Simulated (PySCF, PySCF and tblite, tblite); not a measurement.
# C₅H₈: conformers and averaged spectra

Which conformers does C₅H₈ (`C=CCC=C`) populate, and what do their averaged NMR parameters look like?

Programs: PySCF 2.14.0 with density-fitted response routines of our own, and tblite 0.8.0. All values are computed, except where a source is named. Atoms count from 0 throughout.

### 1 The molecule as given

13 atoms, charge 0, multiplicity 1; geometry from: MMFF94s geometry.

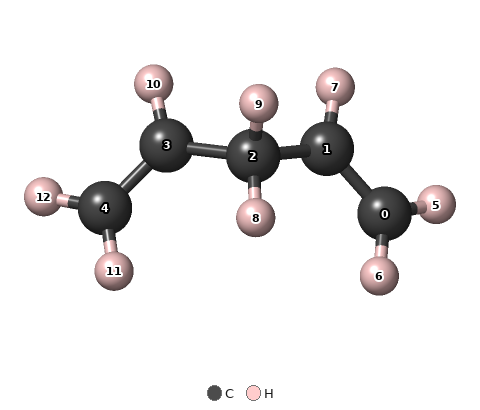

The starting geometry (carbon dark grey, hydrogen pink), atoms numbered.

### 2 GFN2-xTB relaxation, conformer 1

The job: settings as JSON, then the geometry in Å.

```
{"job": {"xc": "GFN2-xTB", "basis": "xTB", "kind": "relax"}, "charge": 0, "multiplicity": 1}
C      2.205800    -0.169200    -0.315100
C      1.137500     0.654500    -0.198400
C     -0.026800     0.376800     0.704900
C     -1.303000     0.258600    -0.102800
C     -2.050900    -0.860900    -0.142800
H      3.015600     0.087600    -0.976800
H      2.261500    -1.100800     0.225400
H      1.133900     1.583600    -0.750700
H      0.138900    -0.520700     1.309700
H     -0.149200     1.214000     1.408300
H     -1.628800     1.127800    -0.650300
H     -1.775300    -1.764900     0.386500
H     -2.963700    -0.885900    -0.733300
```

On the command line:

```
OMP_NUM_THREADS=1 python ens_run.py task.json out
```

The driver reads the study from task.json and runs its stages one after another.

The log of the run:

```text
step      E/eV     max force
  0    -400.23874    2.034
  1    -400.26624    1.881
  2    -400.30703    0.275
  3    -400.31199    0.175
  4    -400.31687    0.105
  5    -400.31775    0.109
  6    -400.31940    0.093
  7    -400.32035    0.074
  8    -400.32088    0.064
  9    -400.32122    0.075
 10    -400.32162    0.074
 11    -400.32206    0.063
 12    -400.32244    0.045
 13    -400.32268    0.037
 14    -400.32268    0.037
 15    -400.32278    0.033
 16    -400.32308    0.041
 17    -400.32314    0.032
 18    -400.32321    0.032
 19    -400.32340    0.028
 20    -400.32347    0.029
 21    -400.32361    0.024
 22    -400.32367    0.024
 23    -400.32373    0.019
 24    -400.32379    0.025
 25    -400.32389    0.029
 26    -400.32396    0.024
 27    -400.32401    0.016
 28    -400.32404    0.014
 29    -400.32406    0.010
 30    -400.32408    0.012
 31    -400.32409    0.012
 32    -400.32411    0.011
 33    -400.32412    0.009
 34    -400.32413    0.007
 35    -400.32414    0.008
 36    -400.32415    0.008
 37    -400.32416    0.008
 38    -400.32417    0.008
 39    -400.32418    0.008
 40    -400.32418    0.009
 41    -400.32419    0.008
 42    -400.32420    0.005
 43    -400.32420    0.005
 44    -400.32420    0.007
 45    -400.32421    0.009
 46    -400.32421    0.009
 47    -400.32422    0.005
 48    -400.32422    0.005
 49    -400.32422    0.006
 50    -400.32423    0.006
 51    -400.32423    0.008
 52    -400.32424    0.008
 53    -400.32425    0.011
 54    -400.32427    0.016
 55    -400.32431    0.021
 56    -400.32436    0.025
 57    -400.32441    0.021
 58    -400.32444    0.011
 59    -400.32446    0.011
 60    -400.32447    0.007
 61    -400.32447    0.004
```

Relaxing gained 0.086 eV and moved the atoms by 0.05 Å on average (rms).

GFN2-xTB relaxation, conformer 2:

The job: settings as JSON, then the geometry in Å.

```
{"job": {"xc": "GFN2-xTB", "basis": "xTB", "kind": "relax"}, "charge": 0, "multiplicity": 1}
C      2.377700    -0.112800     0.021500
C      1.129700    -0.211800     0.521800
C     -0.015700     0.646800     0.138700
C     -1.122000    -0.157300    -0.494700
C     -2.356200    -0.288900     0.028300
H      3.160200    -0.768700     0.354000
H      2.613600     0.631300    -0.739100
H      0.947400    -0.966000     1.296100
H     -0.380900     1.175400     1.027000
H      0.283200     1.418000    -0.577200
H     -0.883300    -0.678400    -1.417600
H     -2.648900     0.202700     0.945200
H     -3.109000    -0.889900    -0.472300
```

The log of the run:

```text
step      E/eV     max force
  0    -400.24461    1.928
  1    -400.27520    1.524
  2    -400.30823    0.229
  3    -400.31234    0.153
  4    -400.31692    0.103
  5    -400.31802    0.101
  6    -400.31937    0.092
  7    -400.32004    0.083
  8    -400.32059    0.048
  9    -400.32089    0.041
 10    -400.32112    0.050
 11    -400.32148    0.063
 12    -400.32184    0.063
 13    -400.32217    0.047
 14    -400.32243    0.053
 15    -400.32263    0.041
 16    -400.32275    0.028
 17    -400.32275    0.028
 18    -400.32279    0.019
 19    -400.32285    0.023
 20    -400.32288    0.025
 21    -400.32295    0.027
 22    -400.32299    0.018
 23    -400.32302    0.016
 24    -400.32306    0.016
 25    -400.32308    0.013
 26    -400.32311    0.013
 27    -400.32313    0.012
 28    -400.32315    0.024
 29    -400.32318    0.018
 30    -400.32321    0.017
 31    -400.32323    0.013
 32    -400.32326    0.013
 33    -400.32328    0.014
 34    -400.32329    0.009
 35    -400.32330    0.007
 36    -400.32330    0.005
 37    -400.32331    0.005
 38    -400.32331    0.004
```

Gain 0.079 eV; displacement 0.03 Å root mean square.

**GFN2-xTB relaxation, conformer 3**

The job: settings as JSON, then the geometry in Å.

```
{"job": {"xc": "GFN2-xTB", "basis": "xTB", "kind": "relax"}, "charge": 0, "multiplicity": 1}
C      2.046900     0.612200     0.104000
C      0.980400     0.184700    -0.609600
C      0.100400    -0.955200    -0.177100
C     -1.338700    -0.559800     0.091100
C     -1.874400     0.659600     0.136400
H      2.644000     1.434900    -0.261500
H      2.311100     0.173000     1.053000
H      0.760700     0.661000    -1.546400
H      0.099700    -1.702300    -0.981900
H      0.488400    -1.450100     0.715400
H     -2.000300    -1.410500     0.307600
H     -1.290200     1.552200    -0.053600
H     -2.932300     0.800800     0.360800
```

The log of the run:

```text
step      E/eV     max force
  0    -400.22386    2.100
  1    -400.24966    1.791
  2    -400.27738    0.271
  3    -400.28223    0.174
  4    -400.28711    0.125
  5    -400.28839    0.144
  6    -400.29046    0.117
  7    -400.29188    0.101
  8    -400.29286    0.085
  9    -400.29339    0.074
 10    -400.29410    0.088
 11    -400.29508    0.111
 12    -400.29615    0.086
 13    -400.29688    0.059
 14    -400.29730    0.055
 15    -400.29768    0.064
 16    -400.29812    0.055
 17    -400.29848    0.042
 18    -400.29871    0.039
 19    -400.29871    0.039
 20    -400.29880    0.036
 21    -400.29914    0.030
 22    -400.29920    0.028
 23    -400.29941    0.032
 24    -400.29954    0.041
 25    -400.29971    0.049
 26    -400.29986    0.034
 27    -400.29996    0.023
 28    -400.30004    0.025
 29    -400.30013    0.027
 30    -400.30019    0.027
 31    -400.30024    0.025
 32    -400.30029    0.024
 33    -400.30035    0.024
 34    -400.30042    0.032
 35    -400.30051    0.029
 36    -400.30060    0.027
 37    -400.30067    0.027
 38    -400.30075    0.021
 39    -400.30080    0.018
 40    -400.30083    0.016
 41    -400.30085    0.014
 42    -400.30087    0.012
 43    -400.30088    0.011
 44    -400.30091    0.013
 45    -400.30093    0.015
 46    -400.30097    0.016
 47    -400.30103    0.019
 48    -400.30110    0.021
 49    -400.30118    0.025
 50    -400.30126    0.025
 51    -400.30134    0.021
 52    -400.30142    0.025
 53    -400.30150    0.026
 54    -400.30159    0.024
 55    -400.30167    0.023
 56    -400.30173    0.016
 57    -400.30177    0.016
 58    -400.30179    0.015
 59    -400.30181    0.016
 60    -400.30184    0.015
 61    -400.30186    0.010
 62    -400.30187    0.008
 63    -400.30187    0.009
 64    -400.30188    0.010
 65    -400.30189    0.008
 66    -400.30190    0.007
 67    -400.30191    0.006
 68    -400.30191    0.006
 69    -400.30191    0.005
 70    -400.30191    0.004
 71    -400.30192    0.002
```

Gain 0.078 eV; displacement 0.09 Å root mean square.

### 3 DFT optimisation, start 1: PBE0-D3(BJ)/def2-SVP

The job: settings as JSON, then the geometry in Å.

```
{"job": {"kind": "geom", "xc": "PBE0", "basis": "def2-SVP", "d3": "d3bj", "grid": 1, "maxiter": 40}, "charge": 0, "multiplicity": 1}
C      2.196803    -0.136820    -0.310250
C      1.135458     0.637377    -0.193852
C     -0.029556     0.348363     0.704090
C     -1.292626     0.242295    -0.096485
C     -2.058394    -0.830612    -0.140612
H      3.010662     0.105586    -0.972274
H      2.299948    -1.047050     0.257568
H      1.053690     1.545325    -0.777737
H      0.142563    -0.573191     1.261863
H     -0.135511     1.174062     1.416991
H     -1.549296     1.122468    -0.672363
H     -1.821142    -1.719672     0.420770
H     -2.956987    -0.867644    -0.732956
```

The log of the run:

```text
step      E/eV     max force
  0     -5303.91526   0.7538
  1     -5303.96951   0.1699
  2     -5303.97034   0.0320
  3     -5303.97036   0.0166
```

It took 15 s on 1 thread of Arm Neoverse V1, shared host; peak memory 0.43 GiB.

Gain 0.055 eV; displacement 0.05 Å root mean square.

### 4 DFT optimisation, start 2: PBE0-D3(BJ)/def2-SVP

The job: settings as JSON, then the geometry in Å.

```
{"job": {"kind": "geom", "xc": "PBE0", "basis": "def2-SVP", "d3": "d3bj", "grid": 1, "maxiter": 40}, "charge": 0, "multiplicity": 1}
C      2.342977    -0.116482     0.018079
C      1.128892    -0.210093     0.525720
C     -0.025312     0.665681     0.137862
C     -1.115876    -0.159333    -0.478050
C     -2.328392    -0.291962     0.024438
H      3.141690    -0.772339     0.321085
H      2.593505     0.627994    -0.720646
H      0.898716    -0.968169     1.263367
H     -0.411183     1.175307     1.024711
H      0.313568     1.417489    -0.579808
H     -0.838084    -0.677081    -1.387136
H     -2.625304     0.211251     0.930645
H     -3.079584    -0.901778    -0.448370
```

The log of the run:

```text
step      E/eV     max force
  0     -5303.94367   0.7529
  1     -5303.99590   0.1653
  2     -5303.99651   0.0167
```

Wall time 11 s (1 thread of Arm Neoverse V1, shared host); peak memory 0.43 GiB.

Relaxing gained 0.053 eV and moved the atoms by 0.03 Å on average (rms).

### 5 DFT optimisation, start 3: PBE0-D3(BJ)/def2-SVP

The job: settings as JSON, then the geometry in Å.

```
{"job": {"kind": "geom", "xc": "PBE0", "basis": "def2-SVP", "d3": "d3bj", "grid": 1, "maxiter": 40}, "charge": 0, "multiplicity": 1}
C      1.982417     0.637467     0.082658
C      0.951642     0.176809    -0.599766
C      0.089788    -0.965348    -0.165595
C     -1.344600    -0.583704     0.065036
C     -1.801449     0.650781     0.154842
H      2.582118     1.459388    -0.270339
H      2.274157     0.208101     1.027619
H      0.675702     0.625349    -1.545532
H      0.116844    -1.745679    -0.934611
H      0.486174    -1.403671     0.755934
H     -2.020538    -1.422653     0.176962
H     -1.153160     1.505925     0.059996
H     -2.843483     0.857722     0.331030
```

The log of the run:

```text
step      E/eV     max force
  0     -5303.94737   0.8086
  1     -5303.99871   0.1619
  2     -5303.99910   0.0365
  3     -5303.99939   0.0359
  4     -5303.99944   0.0075
```

Run time: 18 s. Hardware: 1 thread of Arm Neoverse V1, shared host; peak memory 0.43 GiB.

The energy fell by 0.052 eV, and the atoms moved 0.04 Å (root mean square).

### 6 Shieldings, conformer 1: PBE0/pcSseg-1 in chloroform

The job: settings as JSON, then the geometry in Å.

```
{"job": {"xc": "PBE0", "basis": "pcSseg-1", "solvent": "chloroform", "kind": "nmr", "pop": true}, "charge": 0, "multiplicity": 1}
C      2.245578    -0.123499    -0.300261
C      1.154366     0.635140    -0.198959
C     -0.028621     0.335875     0.675033
C     -1.309587     0.233240    -0.100621
C     -2.108217    -0.833579    -0.125940
H      3.074123     0.152966    -0.957503
H      2.351662    -1.050873     0.272036
H      1.088353     1.553304    -0.797077
H      0.145028    -0.590083     1.245686
H     -0.132185     1.153174     1.414951
H     -1.584986     1.116850    -0.690995
H     -1.869868    -1.738984     0.441792
H     -3.030035    -0.843045    -0.713390
```

The log of the run:

```text
coarse grid: 10392 points
cycle   1  E = -194.9621778131  dE =  3.635e-01  |g| = 3.445e-01  |ddm| = 3.054e+00
cycle   2  E = -194.9666345744  dE = -4.457e-03  |g| = 3.310e-01  |ddm| = 5.531e-01
cycle   3  E = -194.9959584302  dE = -2.932e-02  |g| = 2.306e-02  |ddm| = 2.685e-01
cycle   4  E = -194.9959293315  dE =  2.910e-05  |g| = 2.574e-02  |ddm| = 3.539e-02
cycle   5  E = -194.9960997765  dE = -1.704e-04  |g| = 2.501e-03  |ddm| = 1.930e-02
cycle   6  E = -194.9961012265  dE = -1.450e-06  |g| = 2.645e-04  |ddm| = 2.568e-03
final grid: 99016 points
cycle   7  E = -195.0276557658  dE = -2.239e-05  |g| = 6.713e-03  |ddm| = 2.165e-02
cycle   8  E = -195.0276555260  dE =  2.399e-07  |g| = 6.844e-03  |ddm| = 1.100e-02
cycle   9  E = -195.0276680571  dE = -1.253e-05  |g| = 8.420e-04  |ddm| = 5.643e-03
cycle  10  E = -195.0276682321  dE = -1.750e-07  |g| = 1.566e-04  |ddm| = 6.840e-04
cycle  11  E = -195.0276682382  dE = -6.113e-09  |g| = 2.607e-05  |ddm| = 1.278e-04
cycle  12  E = -195.0276682383  dE = -1.379e-10  |g| = 9.648e-06  |ddm| = 2.748e-05
converged SCF energy = -195.0276682383

GIAO shielding tensors (ppm)
atom      isotropic    diamagn.    paramagn.     s11        s22        s33       span
  0 C       62.615     254.600    -191.985    -49.326     82.034    155.137    204.463
  1 C       37.699     257.251    -219.553    -86.241     44.635    154.703    240.943
  2 C      139.272     246.610    -107.338    123.478    140.965    153.374     29.896
  3 C       37.694     257.244    -219.550    -86.255     44.641    154.696    240.951
  4 C       62.603     254.601    -191.998    -49.342     82.037    155.113    204.455
  5 H       25.942      28.731      -2.788     23.360     24.879     29.588      6.228
  6 H       25.831      31.113      -5.283     22.855     25.198     29.439      6.585
  7 H       25.085      31.239      -6.154     23.171     24.260     27.824      4.653
  8 H       28.583      32.416      -3.833     25.851     29.176     30.723      4.872
  9 H       28.119      29.459      -1.340     24.950     26.757     32.650      7.700
 10 H       25.085      31.236      -6.151     23.170     24.260     27.824      4.654
 11 H       25.830      31.112      -5.282     22.854     25.198     29.439      6.586
 12 H       25.942      28.729      -2.787     23.359     24.880     29.587      6.228
```

Run time: 12 s. Hardware: 1 thread of Arm Neoverse V1, shared host; peak memory 0.68 GiB.

This run: HOMO -7.45 eV, LUMO 0.06 eV; dipole 0.36 D.

The fields below are evaluated on a grid from the run's orbitals.

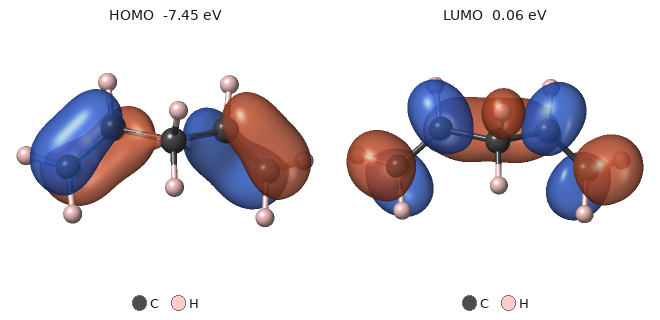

Frontier orbitals at PBE0/pcSseg-1; each surface holds 70 % of the orbital's density, blue and red mark the sign.

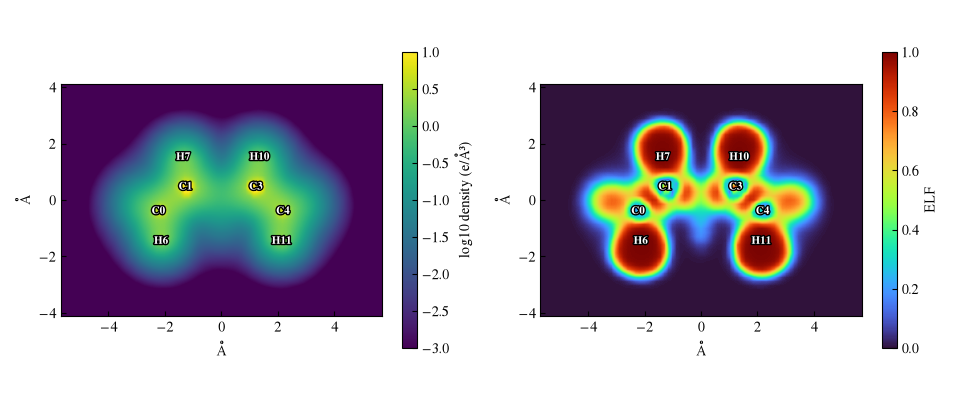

Density (left) and ELF (right) in a plane through or near 8 of the atoms.

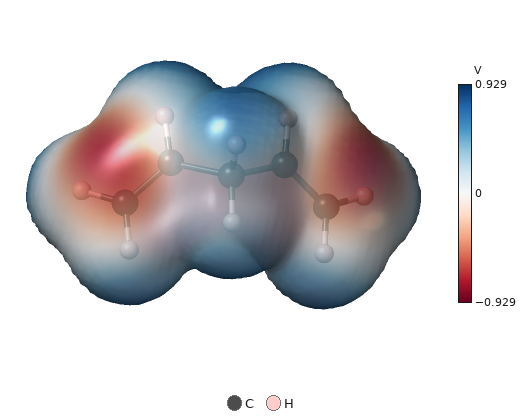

The potential that a unit positive charge feels on the 0.002 e/bohr³ surface, from -0.93 V near C1 to 0.77 V near H7.

### 7 Single-point energy, conformer 1: B3LYP/def2-TZVP in chloroform

The job, as its differences from that of step 6:

```diff
@@ -1,2 +1,2 @@
-{"job": {"xc": "PBE0", "basis": "pcSseg-1", "solvent": "chloroform", "kind": "nmr", "pop": true}, "charge": 0, "multiplicity": 1}
+{"job": {"xc": "B3LYP", "basis": "def2-TZVP", "solvent": "chloroform", "kind": "sp"}, "charge": 0, "multiplicity": 1}
 C      2.245578    -0.123499    -0.300261
```

The log of the run:

```text
coarse grid: 10392 points
cycle   1  E = -195.3362816020  dE =  3.246e-01  |g| = 4.291e-01  |ddm| = 2.566e+00
cycle   2  E = -195.3277186787  dE =  8.563e-03  |g| = 4.667e-01  |ddm| = 6.779e-01
cycle   3  E = -195.3866826666  dE = -5.896e-02  |g| = 1.990e-02  |ddm| = 3.936e-01
cycle   4  E = -195.3867035362  dE = -2.087e-05  |g| = 1.790e-02  |ddm| = 2.576e-02
cycle   5  E = -195.3867774297  dE = -7.389e-05  |g| = 6.145e-03  |ddm| = 1.334e-02
cycle   6  E = -195.3867869825  dE = -9.553e-06  |g| = 3.875e-04  |ddm| = 4.106e-03
final grid: 99016 points
cycle   7  E = -195.3800627183  dE = -4.191e-05  |g| = 5.620e-03  |ddm| = 6.610e-02
cycle   8  E = -195.3800606427  dE =  2.076e-06  |g| = 6.149e-03  |ddm| = 8.953e-03
cycle   9  E = -195.3800706666  dE = -1.002e-05  |g| = 7.460e-04  |ddm| = 4.797e-03
cycle  10  E = -195.3800707769  dE = -1.102e-07  |g| = 3.598e-04  |ddm| = 6.280e-04
cycle  11  E = -195.3800708092  dE = -3.239e-08  |g| = 2.876e-05  |ddm| = 2.150e-04
cycle  12  E = -195.3800708094  dE = -1.839e-10  |g| = 9.560e-06  |ddm| = 2.938e-05
converged SCF energy = -195.3800708094
```

Wall time 7.4 s (1 thread of Arm Neoverse V1, shared host); peak memory 0.85 GiB.

This run: HOMO -7.17 eV, LUMO -0.24 eV; dipole 0.43 D.

### 8 Shieldings, conformer 2: PBE0/pcSseg-1 in chloroform

The job: settings as JSON, then the geometry in Å.

```
{"job": {"xc": "PBE0", "basis": "pcSseg-1", "solvent": "chloroform", "kind": "nmr", "pop": false}, "charge": 0, "multiplicity": 1}
C      2.375579    -0.106906     0.021757
C      1.145513    -0.210953     0.525751
C     -0.024387     0.644555     0.134675
C     -1.132505    -0.161389    -0.478768
C     -2.361333    -0.284419     0.023590
H      3.183745    -0.768739     0.344694
H      2.621368     0.648460    -0.732440
H      0.936183    -0.985347     1.274344
H     -0.412187     1.173503     1.022757
H      0.314815     1.415143    -0.579355
H     -0.875358    -0.693253    -1.403468
H     -2.653664     0.225097     0.948141
H     -3.122156    -0.895267    -0.469780
```

The log of the run:

```text
coarse grid: 10392 points
cycle   1  E = -194.9638691035  dE =  3.608e-01  |g| = 3.397e-01  |ddm| = 3.047e+00
cycle   2  E = -194.9689829562  dE = -5.114e-03  |g| = 3.220e-01  |ddm| = 5.442e-01
cycle   3  E = -194.9969486330  dE = -2.797e-02  |g| = 1.559e-02  |ddm| = 2.613e-01
cycle   4  E = -194.9969439790  dE =  4.654e-06  |g| = 1.656e-02  |ddm| = 2.329e-02
cycle   5  E = -194.9970122336  dE = -6.825e-05  |g| = 3.322e-03  |ddm| = 1.332e-02
cycle   6  E = -194.9970149271  dE = -2.694e-06  |g| = 2.484e-04  |ddm| = 2.894e-03
final grid: 99016 points
cycle   7  E = -195.0282245389  dE = -2.212e-05  |g| = 6.605e-03  |ddm| = 2.098e-02
cycle   8  E = -195.0282242335  dE =  3.054e-07  |g| = 6.754e-03  |ddm| = 1.101e-02
cycle   9  E = -195.0282364367  dE = -1.220e-05  |g| = 9.191e-04  |ddm| = 5.663e-03
cycle  10  E = -195.0282366468  dE = -2.101e-07  |g| = 1.356e-04  |ddm| = 7.161e-04
cycle  11  E = -195.0282366515  dE = -4.683e-09  |g| = 2.447e-05  |ddm| = 1.086e-04
cycle  12  E = -195.0282366516  dE = -1.126e-10  |g| = 1.073e-05  |ddm| = 2.351e-05
converged SCF energy = -195.0282366516

GIAO shielding tensors (ppm)
atom      isotropic    diamagn.    paramagn.     s11        s22        s33       span
  0 C       60.852     254.479    -193.628    -51.332     80.053    153.834    205.166
  1 C       36.505     256.629    -220.124    -87.890     46.149    151.256    239.146
  2 C      139.791     247.135    -107.344    123.541    141.783    154.048     30.507
  3 C       36.520     256.644    -220.124    -87.888     46.177    151.271    239.159
  4 C       60.858     254.476    -193.618    -51.318     80.075    153.816    205.135
  5 H       25.890      28.720      -2.830     23.126     25.029     29.516      6.390
  6 H       25.763      30.646      -4.883     22.531     25.405     29.352      6.821
  7 H       25.323      31.548      -6.225     23.082     24.637     28.248      5.165
  8 H       28.401      31.145      -2.744     25.447     27.847     31.910      6.462
  9 H       28.403      31.197      -2.795     25.451     27.849     31.909      6.459
 10 H       25.321      31.675      -6.354     23.083     24.637     28.242      5.159
 11 H       25.763      30.596      -4.833     22.532     25.405     29.352      6.820
 12 H       25.891      28.793      -2.902     23.128     25.029     29.517      6.390
```

Run time: 7.6 s. Hardware: 1 thread of Arm Neoverse V1, shared host; peak memory 0.78 GiB.

This run: HOMO -7.37 eV, LUMO -0.11 eV; dipole 0.16 D.

### 9 Single-point energy, conformer 2: B3LYP/def2-TZVP in chloroform

The job, as its differences from that of step 8:

```diff
@@ -1,2 +1,2 @@
-{"job": {"xc": "PBE0", "basis": "pcSseg-1", "solvent": "chloroform", "kind": "nmr", "pop": false}, "charge": 0, "multiplicity": 1}
+{"job": {"xc": "B3LYP", "basis": "def2-TZVP", "solvent": "chloroform", "kind": "sp"}, "charge": 0, "multiplicity": 1}
 C      2.375579    -0.106906     0.021757
```

The log of the run:

```text
coarse grid: 10392 points
cycle   1  E = -195.3374761872  dE =  3.219e-01  |g| = 4.250e-01  |ddm| = 2.565e+00
cycle   2  E = -195.3301239555  dE =  7.352e-03  |g| = 4.580e-01  |ddm| = 6.793e-01
cycle   3  E = -195.3870990298  dE = -5.698e-02  |g| = 1.596e-02  |ddm| = 3.942e-01
cycle   4  E = -195.3871595289  dE = -6.050e-05  |g| = 5.106e-03  |ddm| = 1.889e-02
cycle   5  E = -195.3871657295  dE = -6.201e-06  |g| = 8.939e-04  |ddm| = 5.229e-03
final grid: 99016 points
cycle   6  E = -195.3805393378  dE = -4.303e-05  |g| = 5.389e-03  |ddm| = 5.862e-02
cycle   7  E = -195.3805380411  dE =  1.297e-06  |g| = 5.742e-03  |ddm| = 9.151e-03
cycle   8  E = -195.3805466246  dE = -8.583e-06  |g| = 4.333e-04  |ddm| = 4.214e-03
cycle   9  E = -195.3805466373  dE = -1.272e-08  |g| = 3.631e-04  |ddm| = 4.548e-04
cycle  10  E = -195.3805466711  dE = -3.375e-08  |g| = 3.180e-05  |ddm| = 2.345e-04
cycle  11  E = -195.3805466712  dE = -1.668e-10  |g| = 1.928e-05  |ddm| = 3.443e-05
converged SCF energy = -195.3805466712
```

Wall time 7.1 s (1 thread of Arm Neoverse V1, shared host); peak memory 0.85 GiB.

This run: HOMO -7.10 eV, LUMO -0.39 eV; dipole 0.18 D.

[end of part 1 of 3]
